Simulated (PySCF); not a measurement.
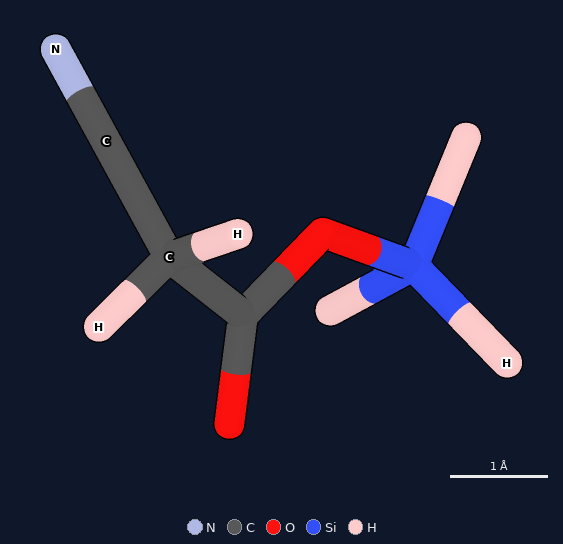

Fig. 1: The structure as given in the input (stick view, seen at a tilt). Bond lengths as drawn: C–C 1.44 to 1.53 Å, C–H 1.09 Å, C–N 1.14 Å, C–O 1.20 to 1.31 Å, H–Si 1.45 to 1.46 Å and O–Si 1.67 Å.

NMR shielding calculation of C₃H₅NO₂Si

- system: C₃H₅NO₂Si, SMILES N#CCC(=O)O[SiH3]
- method: GIAO PBE0/pcSseg-1 NMR shielding, non-relativistic, gas phase (PySCF 2.14.0)

The run did not end well. The geometry comes from this level: GFN2-xTB.

### Input
```
{"job": {"kind": "nmr", "xc": "PBE0", "basis": "pcSseg-1", "pop": true, "scf": {"diis": false, "max_cycle": 62}}, "charge": 0, "multiplicity": 1}
N     -2.062984     1.505639     1.806776
C     -1.937091     0.752477     0.957605
C     -1.758248    -0.186630    -0.119483
C     -0.326276    -0.101429    -0.646112
O     -0.057213     0.082068    -1.799358
O      0.567636    -0.257437     0.304084
Si     2.218582    -0.164827     0.053595
H     -1.932687    -1.197582     0.259932
H     -2.457645     0.030754    -0.929913
H      2.621337    -0.270896     1.446380
H      2.526086     1.108644    -0.581785
H      2.599700    -1.301466    -0.777746
```

The first line tells a small driver script what to run in PySCF; the rest is the geometry in Å.

Launched with:
```bash
OMP_NUM_THREADS=1 python <driver script> task.json out
```

### Log
```
final grid: 105824 points
cycle   1  E = -611.3121353795  dE =  1.171e+00  |g| = 1.017e+00  |ddm| = 3.227e+00
cycle   2  E = -610.7711061802  dE =  5.410e-01  |g| = 1.961e+00  |ddm| = 2.036e+00
cycle   3  E = -609.4482043234  dE =  1.323e+00  |g| = 3.297e+00  |ddm| = 2.992e+00
cycle   4  E = -597.6487657620  dE =  1.180e+01  |g| = 6.937e+00  |ddm| = 1.785e+01
cycle   5  E = -575.9037962631  dE =  2.174e+01  |g| = 9.269e+00  |ddm| = 3.728e+01
cycle   6  E = -486.8559911572  dE =  8.905e+01  |g| = 2.047e+01  |ddm| = 3.803e+01
cycle   7  E = -463.6851991803  dE =  2.317e+01  |g| = 1.365e+01  |ddm| = 2.707e+01
cycle   8  E = -260.5141027760  dE =  2.032e+02  |g| = 2.403e+01  |ddm| = 2.665e+01
cycle   9  E = -293.2030682164  dE = -3.269e+01  |g| = 2.710e+01  |ddm| = 3.176e+01
cycle  10  E = -185.5541734308  dE =  1.076e+02  |g| = 2.473e+01  |ddm| = 3.382e+01
[... 42 cycles left out ...]
cycle  53  E = -300.1169087332  dE = -1.228e+02  |g| = 2.682e+01  |ddm| = 3.225e+01
cycle  54  E = -177.3126224777  dE =  1.228e+02  |g| = 2.443e+01  |ddm| = 3.225e+01
cycle  55  E = -300.1169087332  dE = -1.228e+02  |g| = 2.682e+01  |ddm| = 3.225e+01
cycle  56  E = -177.3126224777  dE =  1.228e+02  |g| = 2.443e+01  |ddm| = 3.225e+01
cycle  57  E = -300.1169087332  dE = -1.228e+02  |g| = 2.682e+01  |ddm| = 3.225e+01
cycle  58  E = -177.3126224777  dE =  1.228e+02  |g| = 2.443e+01  |ddm| = 3.225e+01
cycle  59  E = -300.1169087332  dE = -1.228e+02  |g| = 2.682e+01  |ddm| = 3.225e+01
cycle  60  E = -177.3126224777  dE =  1.228e+02  |g| = 2.443e+01  |ddm| = 3.225e+01
cycle  61  E = -300.1169087332  dE = -1.228e+02  |g| = 2.682e+01  |ddm| = 3.225e+01
cycle  62  E = -177.3126224777  dE =  1.228e+02  |g| = 2.443e+01  |ddm| = 3.225e+01
SCF not converged, last energy = -177.3126224777
```

### Outcome

```csv
quantity,value
outcome,not converged
total energy,−177.312622 hartree
HOMO,−112.74 eV
LUMO,−110.51 eV
dipole moment,538.45 D
hardware,"1 CPU thread, shared host"
wall time,60 s
peak memory,0.63 GiB
```

Some settings of this run were drawn to be unusual or wrong. The run did not converge. At least one of its steps failed, so the values that rest on that step are not results.

Hardware used: one thread of Arm Neoverse N1. The machine was shared with other jobs.
